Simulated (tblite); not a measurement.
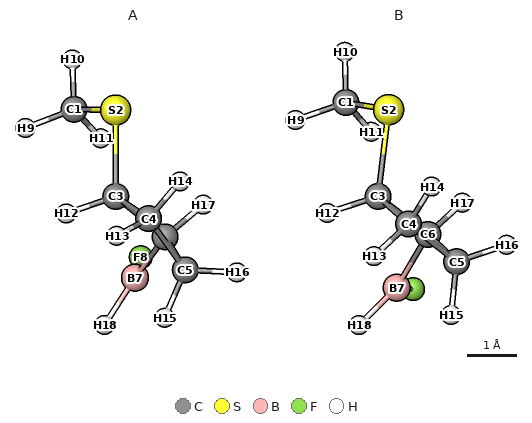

Two geometries of C5H10BFS, drawn at one scale. One is the start of a relaxation, the other its converged end. Style: ball-and-stick. Shown from a free direction.

Method: GFN2-xTB geometry optimisation, gas phase (tblite 0.8.0). 

**Which one is relaxed?**

Structure A is the relaxed one. The atom that moves furthest after the best rigid fit is F8 (0.67 Å). Largest moves by element: F 0.67 Å, H 0.59 Å, B 0.27 Å, C 0.23 Å, S 0.17 Å. Near-neighbour distances that change, for instance: B7–F8 1.445 → 1.318 Å, C4–H13 1.129 → 1.088 Å, C6–B7 1.602 → 1.572 Å, C1–H11 1.114 → 1.086 Å. Bond angles that change, for instance: S2–C3–H12 114.2° → 107.6°, C5–C6–B7 114.2° → 120.3°, C6–B7–H18 119.6° → 124.4°. Groups turn about C6–B7 by about 20°. Over 109 geometry steps the energy falls by 12.7 kcal/mol. Cost: 1.1 s on 1 thread of Arm Neoverse N1, on a shared host.
